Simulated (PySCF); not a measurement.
## Run report: S2F2, polarizability calculation

- system: S2F2 (Thio-thionyl fluoride)
- method: BP86/cc-pVDZ, RKS (PySCF 2.14.0)

The run did not end well. The geometry comes from this level: PBE0-D4/def2-TZVP.

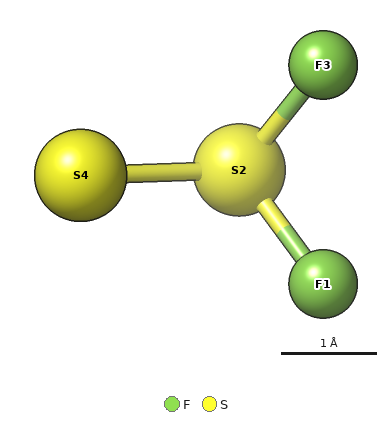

The structure (ball-and-stick view, seen on its broad side; atoms are numbered from 1 in the order of the input). Bond lengths as drawn: F–S 1.61 Å and S–S 1.86 Å.

Input file (calc.py)
```python
import numpy
from pyscf import gto, dft
from pyscf.prop.polarizability import rks

system = gto.Mole()
system.atom = '''
F        0.734930       0.336790       1.199050
S       -0.480890      -0.090070       0.240730
F        0.313460      -1.382440      -0.286190
S       -0.567510       1.135710      -1.153590
'''
system.max_memory = 1860
system.verbose = 3
system.charge = 0
system.basis = 'cc-pvdz'
system.build()

mf = dft.RKS(system, xc='bp86')
mf.grids.level = 6
mf.conv_tol = 1e-10
mf.kernel()
if not mf.converged:
    mf = mf.newton().run(mf.mo_coeff, mf.mo_occ)

e_tot = mf.e_tot
print('E(%s) = %.9f' % ('BP86', e_tot))
pol = rks.Polarizability(mf)
alpha = pol.polarizability()
print('isotropic polarizability %.4f bohr^3' % (numpy.trace(alpha) / 3))
alpha_w = pol.polarizability_with_freq(freq=0.0774)
```

Command:
```bash
OMP_NUM_THREADS=1 python calc.py
```

What the program printed
```
converged SCF energy = -996.11001613859
E(BP86) = -996.110016139
isotropic polarizability 31.7038 bohr^3
```

What the run reported

- outcome: stopped at the time limit
- basis functions: 64
- hardware: 1 thread of Intel Xeon (Granite Rapids), 64 GiB of memory available, shared host
- wall time: 4.1 min
- peak memory: 0.46 GiB

The run was cut off by its time limit, so the output is incomplete.
